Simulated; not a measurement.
# Ag(100) / 1 layer Pd(100) / Ag(100): resistance against film thickness, part 2 of 2

Wanted: interface resistance and thickness dependence for Ag(100) / 1 layer Pd(100) / Ag(100).

unnamed code; plane-wave DFT, PBE, PAW files; ballistic transport by layer matching (Landauer), zero bias; PAW set soft_1.

So far. Step 2 (With 1 layer): The lead's potential steps by 2.9 meV from period to period, small in itself. The program estimates the junction's conductance to 2.6 % from the k-mesh, 1.7 % from the leads' distance from neutral and 0.2 % from their steps. Step 3 (With 3 layers, film layers 3): The conductance of the junction is 5.6e14 S/m², 20 % under the 7.1e14 S/m² of the last finished run.

## 4. With 5 layers, k-mesh 13×13×1, film layers 5

The stack now holds 5 film layers; the k-mesh follows the cell, and the energies span -0.27 to 0.27 eV.

System of this step: Ag(100) / 5 layers Pd(100) / Ag(100). The cell holds 14 atoms: 9 Ag and 5 Pd. Its edges and angles: a = 2.889 Å, b = 2.889 Å, c = 27.200 Å, α = 90.0°, β = 90.0°, γ = 90.0°. It derives from Ag and Pd. Regions: lead, 9 atoms (9 Ag); films, 5 atoms (5 Pd). The structure is stacked along c, and the current runs across the ab planes.

Input file input.yaml:

```yaml
crystal:
  lattice:
    - [2.8893797293, 0.0, 0.0]
    - [0.0, 2.8893797293, 0.0]
    - [0.0, 0.0, 27.2000642975]
  atoms:
    - { symbol: Ag, position: [0.0, 0.0, 0.0375568965] }
    - { symbol: Ag, position: [0.5, 0.5, 0.1126706895] }
    - { symbol: Ag, position: [0.0, 0.0, 0.1877844826] }
    - { symbol: Ag, position: [0.5, 0.5, 0.2628982756] }
    - { symbol: Pd, position: [0.0, 0.0, 0.3328527584] }
    - { symbol: Pd, position: [0.5, 0.5, 0.3976479309] }
    - { symbol: Pd, position: [0.0, 0.0, 0.4624431035] }
    - { symbol: Pd, position: [0.5, 0.5, 0.527238276] }
    - { symbol: Pd, position: [0.0, 0.0, 0.5920334486] }
    - { symbol: Ag, position: [0.5, 0.5, 0.6619879314] }
    - { symbol: Ag, position: [0.0, 0.0, 0.7371017244] }
    - { symbol: Ag, position: [0.5, 0.5, 0.8122155174] }
    - { symbol: Ag, position: [0.0, 0.0, 0.8873293105] }
    - { symbol: Ag, position: [0.5, 0.5, 0.9624431035] }
kpoints:
  mp_grid: { grid: [13, 13, 1] }
hamiltonian:
  xc: pbe
  pseudopotentials: { kind: paw, paw: { folder: soft_1 } }
scf:
  occupations: { method: fermi_dirac, width: 0.1 }
output:
  transmission:
    leads: [[0, 1]]
    kmesh: [26, 26]
    e_range: [-0.27, 0.27]
    de: 0.036
  write_potential: true
  write_density: true
  volumetric_format: npy
```

Command:

```console
$ dft run input.yaml --threads 4 --pin off --max-ram 8192MiB --backend cpu --events-out ev --progress --plain --runs-dir out
```

Numbers of over 12 decimals in the logs are rounded to 6 here.

The program printed:

```text
[...]
Crystal: 14 atoms, lattice volume = 227.080 Å³
Basis set: ecut = 420 eV, 4423 PW (Γ)
Bands: 157, of which v1, the nominal top of the filled ones, is band 131 counted from 1 (130 counted from 0)
Symmetry: 16 space group operations
[...]
k-points: 28 of 169
[...]
--- Transmission ---
  basis      : 69 plane waves across, 38 finite elements along
  points     : 105, standing for a mesh of 26 x 26
[...]
filled         : 31.7 meV over the level at which it is neutral
    channels       : 9.245562e-1 a spin
[...]
slowest decay  : 0.0608 /Å at (0.5000, 0.2308)
  junction   : crystal 0 to crystal 0, -0.70 to 24.46 Å
    transmission   : 5.857553e-1 a spin
[...]
resistance     : 6.7649e-4 Ω µm² beyond half of each lead's own
[key lines of the parts left out:]
SCF converged after 12 iterations
Free energy (F): -103180.100326 eV
Fermi energy:    18.016911 eV
```

It took 97 s on 4 threads of Arm Neoverse V1, shared host; peak memory 1.3 GiB.

This step gave:

- free energy: -103180.1003 eV
- energy at zero smearing: -103179.9387 eV
- Fermi energy: 18.02 eV
- step of the lead's potential: 2.5 meV
- ballistic conductance of the lead: 8.55e14 S/m²
- estimated errors of the lead's conductance: 0, 4.6, 0.5 % (band edges, k-mesh, distance from neutral)
- lead conductance per cell: 0.9209 G₀
- conductance of the junction: 5.42e14 S/m²
- junction conductance per cell: 0.5835 G₀
- estimated errors of the junction's conductance: 0.3, 0, 5.6, 1.2, 0.2 % (energy step, band edges, k-mesh, leads' steps, distance from neutral)
- area resistance that the stack adds (contact term taken off, spin by spin): 0.6765 fΩ m²

Per spin. Table of transmission, zone mean by energy, zero at the Fermi level:

```csv
energy (eV),"transmission, zone mean"
-0.270,0.595
-0.234,0.599
-0.198,0.581
-0.162,0.564
-0.126,0.583
-0.090,0.598
-0.054,0.581
-0.018,0.583
0.018,0.586
0.054,0.572
0.090,0.604
0.126,0.647
0.162,0.663
0.198,0.670
0.234,0.677
0.270,0.682
```

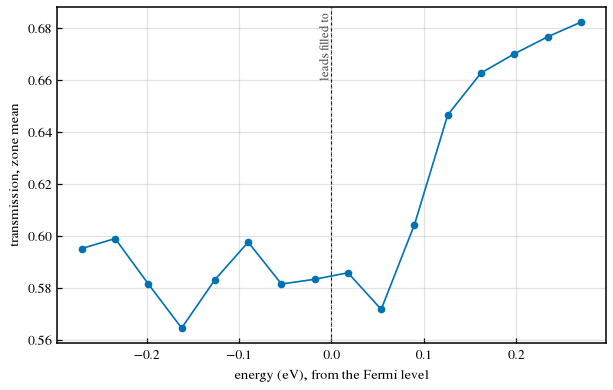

Transmission, zone mean, plotted against energy.

The conductance of the junction is 5.4e14 S/m², 3.6 % under the 5.6e14 S/m² of the last finished run, within the error estimates, leads' steps apart, of 8.6 and 5.6 %.

## 5. With 7 layers, k-mesh 13×13×1, film layers 7

The stack now holds 7 film layers; the k-mesh follows the cell, and the energies span -0.27 to 0.27 eV.

System of this step: Ag(100) / 7 layers Pd(100) / Ag(100). The cell holds 16 atoms: 9 Ag and 7 Pd. Cell: a = 2.889 Å, b = 2.889 Å, c = 30.725 Å, α = 90.0°, β = 90.0°, γ = 90.0°. It derives from Ag and Pd. Regions: lead, 9 atoms (9 Ag); films, 7 atoms (7 Pd). The structure is stacked along c, and the current runs across the ab planes.

input.yaml, the sections that differ from step 4:

```yaml
crystal:
  lattice:
    - [2.8893797293, 0.0, 0.0]
    - [0.0, 2.8893797293, 0.0]
    - [0.0, 0.0, 30.7249300164]
  atoms:
    - { symbol: Ag, position: [0.0, 0.0, 0.033248245] }
    - { symbol: Ag, position: [0.5, 0.5, 0.0997447349] }
    - { symbol: Ag, position: [0.0, 0.0, 0.1662412249] }
    - { symbol: Ag, position: [0.5, 0.5, 0.2327377148] }
    - { symbol: Pd, position: [0.0, 0.0, 0.2946667877] }
    - { symbol: Pd, position: [0.5, 0.5, 0.3520284435] }
    - { symbol: Pd, position: [0.0, 0.0, 0.4093900992] }
    - { symbol: Pd, position: [0.5, 0.5, 0.466751755] }
    - { symbol: Pd, position: [0.0, 0.0, 0.5241134108] }
    - { symbol: Pd, position: [0.5, 0.5, 0.5814750666] }
    - { symbol: Pd, position: [0.0, 0.0, 0.6388367224] }
    - { symbol: Ag, position: [0.5, 0.5, 0.7007657952] }
    - { symbol: Ag, position: [0.0, 0.0, 0.7672622852] }
    - { symbol: Ag, position: [0.5, 0.5, 0.8337587751] }
    - { symbol: Ag, position: [0.0, 0.0, 0.9002552651] }
    - { symbol: Ag, position: [0.5, 0.5, 0.966751755] }
# kpoints, hamiltonian, scf, output: as in step 4
```

The program printed:

```text
[...]
Crystal: 16 atoms, lattice volume = 256.508 Å³
Basis set: ecut = 420 eV, 4987 PW (Γ)
Bands: 179, of which v1, the nominal top of the filled ones, is band 149 counted from 1 (148 counted from 0)
Symmetry: 16 space group operations
[...]
k-points: 28 of 169
[...]
--- Transmission ---
  basis      : 69 plane waves across, 44 finite elements along
  points     : 105, standing for a mesh of 26 x 26
[...]
filled         : 26.5 meV over the level at which it is neutral
    channels       : 9.245562e-1 a spin
[...]
slowest decay  : 0.0681 /Å at (0.5000, 0.2308)
  junction   : crystal 0 to crystal 0, -0.70 to 27.98 Å
    transmission   : 6.047873e-1 a spin
[...]
resistance     : 6.3390e-4 Ω µm² beyond half of each lead's own
[key lines of the parts left out:]
SCF converged after 12 iterations
Free energy (F): -117125.909141 eV
Fermi energy:    18.206674 eV
```

Run time: 2.1 min. Hardware: 4 threads; peak memory 1.6 GiB; 7.7 min of CPU time.

Numbers from this step:

- free energy: -117125.9091 eV
- energy at zero smearing: -117125.6973 eV
- Fermi energy: 18.21 eV
- step of the lead's potential: 2.8 meV
- ballistic conductance of the lead: 8.54e14 S/m²
- estimated errors of the lead's conductance: 0, 4.7, 0.4 % (band edges, k-mesh, distance from neutral)
- lead conductance per cell: 0.9200 G₀
- conductance of the junction: 5.54e14 S/m²
- junction conductance per cell: 0.5969 G₀
- estimated errors of the junction's conductance: 0, 0, 4.3, 1.2, 1 % (energy step, band edges, k-mesh, leads' steps, distance from neutral)
- area resistance that the stack adds (contact term taken off, spin by spin): 0.6339 fΩ m²

Per spin. Transmission, zone mean against energy, zero at the Fermi level:

```csv
energy (eV),"transmission, zone mean"
-0.270,0.537
-0.234,0.571
-0.198,0.558
-0.162,0.539
-0.126,0.542
-0.090,0.552
-0.054,0.594
-0.018,0.592
0.018,0.605
0.054,0.601
0.090,0.611
0.126,0.653
0.162,0.653
0.198,0.669
0.234,0.660
0.270,0.672
```

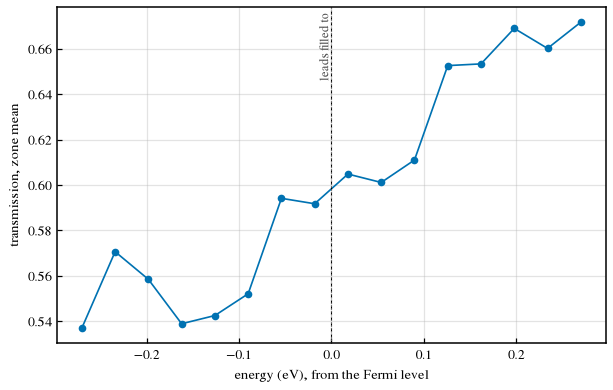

Transmission, zone mean, plotted against energy.

The conductance of the junction is 5.5e14 S/m², 2.3 % over the 5.4e14 S/m² of the last finished run, within the error estimates, leads' steps apart, of 5.6 and 4.3 %.

## 6. With 9 layers, k-mesh 13×13×1, film layers 9

The stack now holds 9 film layers; the k-mesh follows the cell, and the energies span -0.27 to 0.27 eV.

System of this step: Ag(100) / 9 layers Pd(100) / Ag(100). The cell holds 18 atoms: 9 Ag and 9 Pd. Its edges and angles: a = 2.889 Å, b = 2.889 Å, c = 34.250 Å, α = 90.0°, β = 90.0°, γ = 90.0°. It derives from Ag and Pd. Regions: lead, 9 atoms (9 Ag); films, 9 atoms (9 Pd). The structure is stacked along c, and the current runs across the ab planes.

input.yaml, the sections that differ from step 5:

```yaml
crystal:
  lattice:
    - [2.8893797293, 0.0, 0.0]
    - [0.0, 2.8893797293, 0.0]
    - [0.0, 0.0, 34.2497957354]
  atoms:
    - { symbol: Ag, position: [0.0, 0.0, 0.0298264553] }
    - { symbol: Ag, position: [0.5, 0.5, 0.0894793658] }
    - { symbol: Ag, position: [0.0, 0.0, 0.1491322763] }
    - { symbol: Ag, position: [0.5, 0.5, 0.2087851868] }
    - { symbol: Pd, position: [0.0, 0.0, 0.2643407423] }
    - { symbol: Pd, position: [0.5, 0.5, 0.3157989429] }
    - { symbol: Pd, position: [0.0, 0.0, 0.3672571435] }
    - { symbol: Pd, position: [0.5, 0.5, 0.4187153441] }
    - { symbol: Pd, position: [0.0, 0.0, 0.4701735447] }
    - { symbol: Pd, position: [0.5, 0.5, 0.5216317453] }
    - { symbol: Pd, position: [0.0, 0.0, 0.5730899459] }
    - { symbol: Pd, position: [0.5, 0.5, 0.6245481465] }
    - { symbol: Pd, position: [0.0, 0.0, 0.6760063471] }
    - { symbol: Ag, position: [0.5, 0.5, 0.7315619027] }
    - { symbol: Ag, position: [0.0, 0.0, 0.7912148132] }
    - { symbol: Ag, position: [0.5, 0.5, 0.8508677237] }
    - { symbol: Ag, position: [0.0, 0.0, 0.9105206342] }
    - { symbol: Ag, position: [0.5, 0.5, 0.9701735447] }
# kpoints, hamiltonian, scf, output: as in step 5
```

The program printed:

```text
[...]
Crystal: 18 atoms, lattice volume = 285.935 Å³
Basis set: ecut = 420 eV, 5559 PW (Γ)
Bands: 200, of which v1, the nominal top of the filled ones, is band 167 counted from 1 (166 counted from 0)
Symmetry: 16 space group operations
[...]
k-points: 28 of 169
[...]
--- Transmission ---
  basis      : 69 plane waves across, 50 finite elements along
  points     : 105, standing for a mesh of 26 x 26
[...]
filled         : 34.0 meV over the level at which it is neutral
    channels       : 9.245562e-1 a spin
[...]
slowest decay  : 0.0570 /Å at (0.5000, 0.2308)
  junction   : crystal 0 to crystal 0, -0.70 to 31.51 Å
    transmission   : 5.559474e-1 a spin
[...]
resistance     : 6.9746e-4 Ω µm² beyond half of each lead's own
[key lines of the parts left out:]
SCF converged after 13 iterations
Free energy (F): -131071.700708 eV
Fermi energy:    18.367489 eV
```

Elapsed: 2.5 min, on 4 threads; peak memory 1.9 GiB; 9.2 min of CPU time.

This step gave:

```
free energy                                                                : -131071.7007 eV
energy at zero smearing                                                    : -131071.4336 eV
Fermi energy                                                               : 18.37 eV
ballistic conductance of the lead                                          : 8.55e14 S/m²
estimated errors of the lead's conductance                                 : 0, 4.6, 0.5 % (band edges, k-mesh, distance from neutral)
lead conductance per cell                                                  : 0.9214 G₀
conductance of the junction                                                : 5.36e14 S/m²
junction conductance per cell                                              : 0.5771 G₀
estimated errors of the junction's conductance                             : 0.6, 0, 4.8, 1.5, 0.1 % (energy step, band edges, k-mesh, leads' steps, distance from neutral)
area resistance that the stack adds (contact term taken off, spin by spin) : 0.6975 fΩ m²
```

Per spin. The transmission, zone mean by energy, zero at the Fermi level:

```csv
energy (eV),"transmission, zone mean"
-0.270,0.545
-0.234,0.565
-0.198,0.568
-0.162,0.554
-0.126,0.544
-0.090,0.592
-0.054,0.583
-0.018,0.590
0.018,0.556
0.054,0.600
0.090,0.616
0.126,0.651
0.162,0.658
0.198,0.646
0.234,0.657
0.270,0.659
```

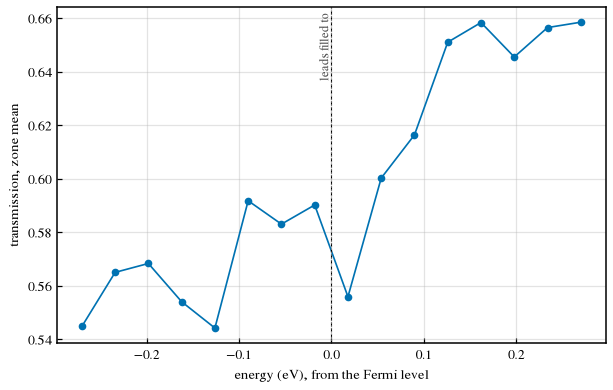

Transmission, zone mean against energy.

The conductance of the junction is 5.4e14 S/m², 3.3 % under the 5.5e14 S/m² of the last finished run, within the error estimates, leads' steps apart, of 4.3 and 4.8 %.

## 7. Cost and result by level

Times are for 4 threads of Arm Neoverse V1, shared host. The runs compared:

```csv
no.,film layers,"area resistance that the stack adds (contact term taken off, spin by spin) (fΩ m²)",conductance of the junction (S/m²),time,memory (GiB)
1,1,0.2523,7.05e14,2.3 min,1.1
2,3,0.6116,5.62e14,94 s,1.4
3,5,0.6765,5.42e14,97 s,1.3
4,7,0.6339,5.54e14,2.1 min,1.6
5,9,0.6975,5.36e14,2.5 min,1.9
```

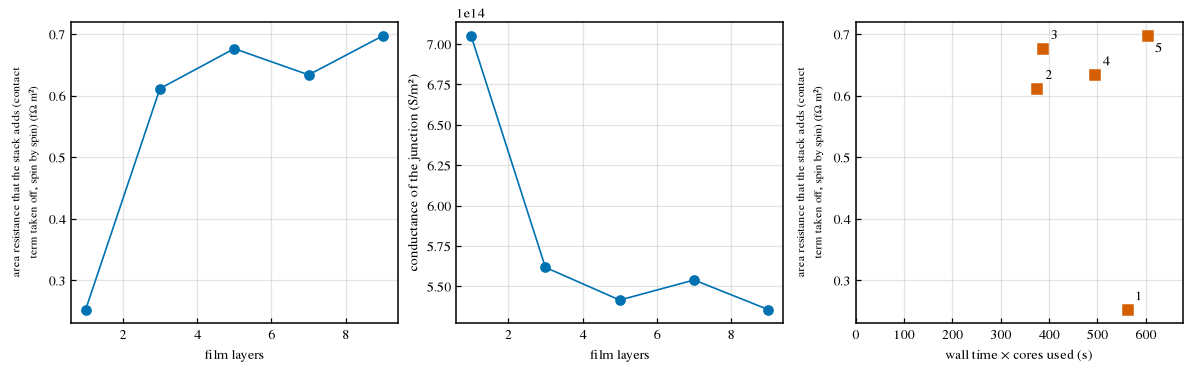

The series as plots; the last panel sets the first result against cost, with the runs numbered as in the table.

## 8. What came out

| Item | Value |
| --- | --- |
| area resistance, 1 layer | 0.252 fΩ m² |
| area resistance, 3 layers | 0.612 fΩ m² |
| area resistance, 5 layers | 0.676 fΩ m² |
| area resistance, 7 layers | 0.634 fΩ m² |
| area resistance, 9 layers | 0.697 fΩ m² |

The stack adds 0.25 fΩ m² with 1 layer and 0.70 fΩ m² with 9. From 3 layers on no step exceeds the two runs' error estimates together, as expected where only the two interfaces scatter; half the mean, 0.33 fΩ m², is a rough coherent figure for one interface. Atoms sit on ideal sites and aren't relaxed. The program's error estimates for the conductances, leads' steps apart, run from 2.6 to 8.6 %. Pd(100) is stretched by 5.0 % in plane to fit Ag(100). 1 further run is left out: refused by the program, or repeats without effect or without named leads.

[Logs are printed without paths, hosts, clocks, repeated set-up lines and the standing remarks that a program may print on its own settings, such as how far it seeks lower states.]

[Hosts, paths, dates, database ids (printed as entryN), source tags and the programs' standing remarks are cut or masked in the printed files.]
